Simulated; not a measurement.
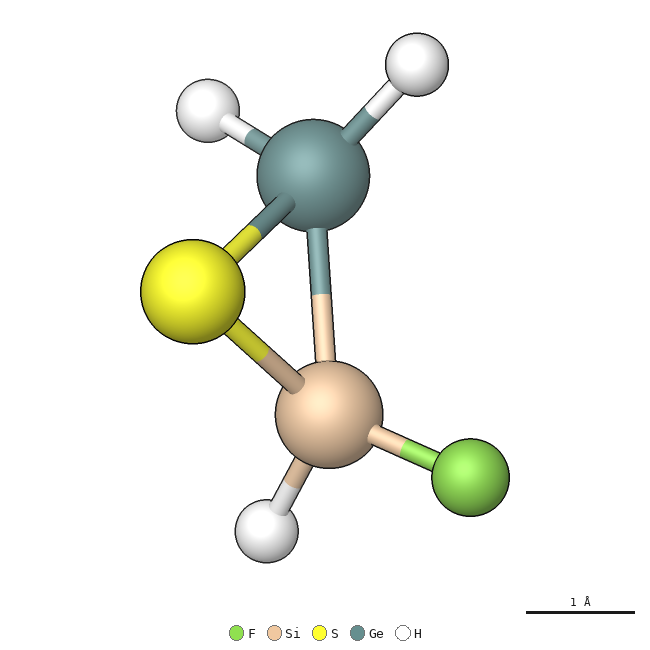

Starting geometry of the run.

The calculation was set up as follows.

```yaml
crystal:
  periodic: [false, false, false]
  atoms:
    - {symbol: F, position_ang: [-0.454340, -1.649691, 1.656347]}
    - {symbol: Si, position_ang: [0.242124, -1.056271, 0.351436]}
    - {symbol: S, position_ang: [-0.979817, -0.639132, -1.296453]}
    - {symbol: Ge, position_ang: [-0.021064, 1.151859, -0.196680]}
    - {symbol: H, position_ang: [1.473917, -1.840495, 0.137370]}
    - {symbol: H, position_ang: [-1.105093, 2.030187, 0.434305]}
    - {symbol: H, position_ang: [0.905573, 1.935442, -1.131925]}
basis:
  gaussian: {orbitals: def2-SVP}
hamiltonian: {xc: {name: BLYP}, dispersion: d4}
md: {timestep: 0.5 fs, n_steps: 50, ensemble: nve, temperature: 1500, initial_velocities: maxwell_boltzmann, seed: 29}
```

Command:

```sh
dft run in.yaml --threads 2 --pin off --events-out ev --progress --plain --max-ram 4352MiB
```

What the program printed (its end):

```
mean field -77984.20033753 eV, -2865.8665028149 hartree, gradient 1.2e-5 eV, S^2 0.000000; 1 other end points of the search recorded, 0 dependent functions left out
the calculation of the forces begins
reference -77984.20066125 eV, -2865.8665147110 hartree; 37, 37 occupied and 60, 60 virtual orbitals, 1074 factors
md step    50: t =    25.00 fs  T =   748.8 K  F+E_penalty+E_count = -77984.60168457 eV  E_kin = 0.483973 eV  conserved = -77984.11771175 eV  (28 SCF iters, 3 dispersion substeps)
Total energy: -77984.60200828 eV, -2865.8812639424 hartree
Atom 0 at    -0.342025    -1.533582     1.921098 Å, force     0.209812     0.139053    -2.105716 eV/Å
Atom 1 at     0.232163    -1.179023     0.329950 Å, force    -0.148172     0.544190     1.147738 eV/Å
Atom 2 at    -0.983828    -0.522415    -1.486856 Å, force     0.451961    -1.390669     0.742167 eV/Å
Atom 3 at    -0.042391     1.119119    -0.177103 Å, force     0.336286     1.049253     0.135159 eV/Å
Atom 4 at     1.518520    -2.047843     0.272427 Å, force    -0.823649     0.428230    -0.311033 eV/Å
Atom 5 at    -1.317353     1.865135     0.389212 Å, force     0.455499    -0.051931     0.039929 eV/Å
Atom 6 at     0.898137     2.186354    -0.967888 Å, force    -0.481736    -0.718126     0.351757 eV/Å
Dipole moment:     0.282737     0.071630    -0.045384 e Å
```

Self-consistency was reached.

The run behind this (7 atoms in its input) took 64 s of wall time on 2 threads of AMD EPYC 7B13. The host was shared, so the time is rough. The program was a development build.
